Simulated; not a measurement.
# TaN/MgO/TiC: conductance against the thickness of the layer, part 2 of 8

Wanted: T(E), the conductance and its decay constant for TaN/MgO/TiC. The lower electrode is TaN rock salt(111), the upper one TiC rock salt(111); the barrier is MgO rock salt(111) (O and O faces). In the first transport cell, after relaxation, the nearest pair of electrode and barrier is Ta–O at 1.94 Å, along the normal, at the lower face and C–O at 1.33 Å, along the normal, at the upper one. All share a net of side 3.125 Å, which strains the lower electrode by +0.0 %, the upper one by +2.1 % and the barrier by +4.0 %, against typed lattice constants near PBE's. The first steps treat the bulk electrodes alone.

PBE DFT, plane waves, PAW files (the session's first sound run).

So far: Set-up; The strained electrode, electrode TaN rock salt(111).

### Step 3. Layer spacing of the electrode, electrode TiC rock salt(111)

System of this step: TiC. It takes space group R-3m (No. 166, trigonal). The conventional cell has a = 3.125 Å, b = 3.125 Å, c = 7.391 Å, α = 90.00°, β = 90.00°, γ = 120.00°. Ti has 6 C at 2.18 Å nearest. Nearest to C lie 6 Ti at 2.18 Å. Farther neighbours are not listed.

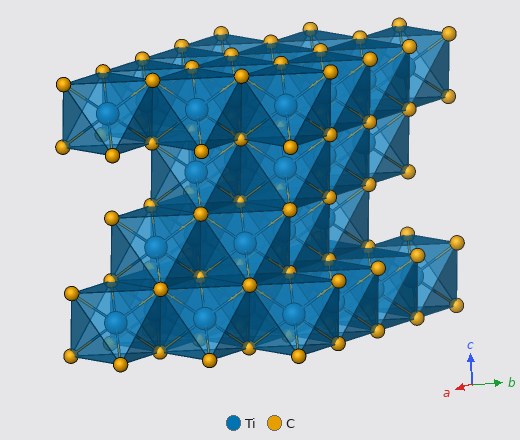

The cell of this step (titanium blue, carbon orange). 3×2×1 cells are drawn. Some periodic images of atoms are drawn too.

The electrode is held to the junction's net and relaxed along the normal; its spacing is used for the ideal lead layers.

Contents of input.yaml:

```yaml
crystal:
  lattice:
    - [3.125, 0.0, 0.0]
    - [-1.5625, 2.7063293868, 0.0]
    - [0.0, 0.0, 7.3913671822]
  atoms:
    - { symbol: Ti, position: [0.0, 0.0, 0.0] }
    - { symbol: C, position: [0.3333333333, 0.6666666667, 0.1666666667] }
    - { symbol: Ti, position: [0.6666666667, 0.3333333333, 0.3333333333] }
    - { symbol: C, position: [0.0, 0.0, 0.5] }
    - { symbol: Ti, position: [0.3333333333, 0.6666666667, 0.6666666667] }
    - { symbol: C, position: [0.6666666667, 0.3333333333, 0.8333333333] }
kpoints:
  mp_grid: { grid: [12, 12, 4] }
scf:
  occupations: { method: fermi_dirac, width: 0.1 }
  max_iter: 150
hamiltonian:
  xc: pbe
relax:
  f_tol: 0.01
  max_steps: 40
  cell: { fix: [a, b, angles] }
```

Launch:

```console
dft run input.yaml --threads 4 --pin off --max-ram 12288MiB --backend cpu --events-out ev --progress --plain --runs-dir out
```

Numbers of over 12 decimals in the logs are rounded to 6 here.

Output:

```text
[...]
Crystal: 6 atoms, lattice volume = 62.511 Å³
Basis set: ecut = 420 eV, 1237 PW (Γ), exchange–correlation on 48×48×100 points (8 copies of the dense FFT grid, shifted against one another)
Bands: 30, of which v1, the nominal top of the filled ones, is band 24 counted from 1 (23 counted from 0)
Symmetry: 36 space group operations
[...]
k-points: 69 of 576
[...]
SCF iter   1: F=—  HF=-8256.753905 eV  |F-HF|=—  |Δ(HF+E_count)|=         —  Δρ=3.74e-3  dr2=5.80e-3  ethr=1.77e-3  ⟨swp⟩=4.0  Hψ=7770  notcnv=0
[...]
SCF iter   6: F=-8256.752847 eV  HF=-8256.752847 eV  |F-HF|=2.40e-9  |Δ(HF+E_count)|=   2.12e-9  Δρ=7.67e-6  dr2=2.39e-8  ethr=2.08e-10  ⟨swp⟩=4.0  Hψ=6106  notcnv=0
SCF 1 converged in 6 iterations: F = -8256.752847 eV  dr2 = 2.39e-8
[...]
relax step   1: F+E_penalty+E_count = -8256.75284710 eV  Δ(F+E_penalty+E_count) = +0.000e0 eV  max|allowed force component| = 8.156e-26 eV/Å  Δτ_max = 0.0000 Å  P = -5.749 GPa  Ω = 62.511 Å³  fix = [a, b, alpha, beta, gamma]  reactions: a -9.414, b -9.414 GPa  (6 SCF iters, dr2 threshold 1.00e-7 eV, accepted)
Crystal: 6 atoms, lattice volume = 62.811 Å³
[...]
SCF iter   5: F=-8256.753359 eV  HF=-8256.753359 eV  |F-HF|=2.51e-8  |Δ(HF+E_count)|=   1.48e-7  Δρ=9.15e-6  dr2=5.42e-8  ethr=1.25e-9  ⟨swp⟩=4.0  Hψ=6025  notcnv=0
SCF 2 converged in 5 iterations: F = -8256.753359 eV  dr2 = 5.42e-8
relax step   2: F+E_penalty+E_count = -8256.75335892 eV  Δ(F+E_penalty+E_count) = -5.118e-4 eV  max|allowed force component| = 1.982e-25 eV/Å  Δτ_max = 0.0000 Å  P = -6.838 GPa  Ω = 62.811 Å³  energy of the carried Pulay correction = -4.857e-4 eV  fix = [a, b, alpha, beta, gamma]  reactions: a -10.001, b -10.001 GPa  (5 SCF iters, dr2 threshold 6.00e-7 eV, accepted)
Crystal: 6 atoms, lattice volume = 62.738 Å³
[...]
SCF iter   4: F=-8256.753596 eV  HF=-8256.753596 eV  |F-HF|=1.40e-8  |Δ(HF+E_count)|=   7.41e-8  Δρ=9.86e-6  dr2=4.32e-8  ethr=1.25e-9  ⟨swp⟩=4.0  Hψ=5992  notcnv=0
SCF 3 converged in 4 iterations: F = -8256.753596 eV  dr2 = 4.32e-8
relax step   3: F+E_penalty+E_count = -8256.75359577 eV  Δ(F+E_penalty+E_count) = -2.368e-4 eV  max|allowed force component| = 9.401e-26 eV/Å  Δτ_max = 0.0000 Å  P = -6.574 GPa  Ω = 62.738 Å³  energy of the carried Pulay correction = -3.672e-4 eV  fix = [a, b, alpha, beta, gamma]  reactions: a -9.860, b -9.860 GPa  (4 SCF iters, dr2 threshold 6.00e-7 eV, accepted)
[...]
SCF iter   5: F=-8256.753981 eV  HF=-8256.753981 eV  |F-HF|=3.64e-12  |Δ(HF+E_count)|=  8.00e-11  Δρ=1.31e-7  dr2=1.07e-11  ethr=1.00e-12  ⟨swp⟩=4.0  Hψ=6254  notcnv=0
SCF 4 converged in 5 iterations: F = -8256.753981 eV  dr2 = 1.07e-11
relax step   4: F+E_penalty+E_count = -8256.75398092 eV  Δ(F+E_penalty+E_count) = -3.852e-4 eV  max|allowed force component| = 6.923e-26 eV/Å  Δτ_max = 0.0000 Å  P = -6.568 GPa  Ω = 62.738 Å³  fix = [a, b, alpha, beta, gamma]  reactions: a -9.857, b -9.857 GPa  stress off target by 1.11e-2 GPa on what of the cell is left free  SCF on the basis re-selected at this cell (its energy is not comparable with the rows above)  (5 SCF iters)
basis re-selected at this cell: Δ(F+E_penalty+E_count) = -3.852e-4 eV, ΔP = +0.007 GPa vs the last step (what re-selecting the basis moved, of the pressure what is left beyond the Pulay correction that the steps carried, after the strain that the cell walked since its last selection, with what the two solves' SCF thresholds leave and, on support functions, any second-order correction that the steps lacked; it is no m [...]
SCF converged after 5 iterations
Free energy (F): -8256.753981 eV
[...]
Internal energy: -8256.722704 eV  (E = F + TS)
E sigma→0 (E₀):  -8256.738342 eV
Entropy (-TS):   -0.031277 eV (-5.213 meV/atom)
Fermi energy:    14.233760 eV
[...]
--- Stress (GPa, compression-positive) ---
       -9.856869       0.000000       0.000000
        0.000000      -9.856869       0.000000
        0.000000       0.000000       0.011070
  P = ⅓ Tr σ = -6.5676 GPa (-65.676 kbar)
--- Relaxed structure (3 steps of the walk, 3 accepted, 1 SCFs on fresh bases) ---
[...]
cell:  # Å, volume = 62.7379 Å³
    - [3.125000, 0, 0]
    - [-1.562500, 2.706329, 0]
    - [0, 0, 7.418213]
  atoms:
    - { symbol: Ti, position: [0, 0, 0] }
    - { symbol: C, position: [0.333333, 0.666667, 0.166667] }
    - { symbol: Ti, position: [0.666667, 0.333333, 0.333333] }
    - { symbol: C, position: [0, 0, 0.500000] }
    - { symbol: Ti, position: [0.333333, 0.666667, 0.666667] }
    - { symbol: C, position: [0.666667, 0.333333, 0.833333] }
```

The job ended after 5.6 s (4 threads of Arm Neoverse V2, shared host; peak memory 0.46 GiB).

Relaxation path:

```csv
step,energy less that of the first step (eV),largest force component (eV/Å),pressure (GPa),volume (Å³)
1,0.0000,0.0000,-5.75,62.51
2,-0.0005,0.0000,-6.84,62.81
3,-0.0007,0.0000,-6.57,62.74
4*,-0.0011,0.0000,-6.57,62.74
```

Relaxation steps marked * repeat the geometry before them on a plane-wave basis chosen anew for their cell, so energy and pressure can jump there.

The run keeps the 36 symmetry operations that it works with, so distortions that break them were not tested.

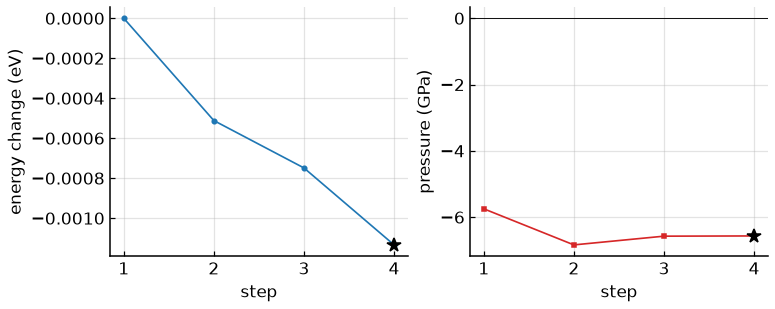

Energy and pressure along the relaxation. Stars mark steps on a basis chosen anew.

```csv
"conventional cell, symmetrised",before,after,change
a (Å),3.125,3.125,-0.0 %
b (Å),3.125,3.125,-0.0 %
c (Å),7.391,7.418,+0.4 %
volume (Å³/atom),10.42,10.46,+0.4 %
```

The relaxed structure:

```xyz
6
Lattice="3.1250 0.0000 0.0000 -1.5625 2.7063 0.0000 0.0000 0.0000 7.4182" Properties=species:S:1:pos:R:3 pbc="T T T"
Ti    0.0000    0.0000    0.0000
C     0.0000    1.8042    1.2364
Ti    1.5625    0.9021    2.4727
C     0.0000    0.0000    3.7091
Ti    0.0000    1.8042    4.9455
C     1.5625    0.9021    6.1818
```

Numbers from this step:

```yaml
free_energy: -8256.7540 eV
fermi_energy: 14.23 eV
pressure: -6.568 GPa
```

The cell grew by 0.4 % in volume.

(Continued in part 3 of 8.)

[Logs are printed without paths, hosts, clocks, repeated set-up lines and the standing remarks that a program may print on its own settings, such as how far it seeks lower states.]

[Hosts, paths, dates, database ids (printed as entryN), source tags and the programs' standing remarks are cut or masked in the printed files.]
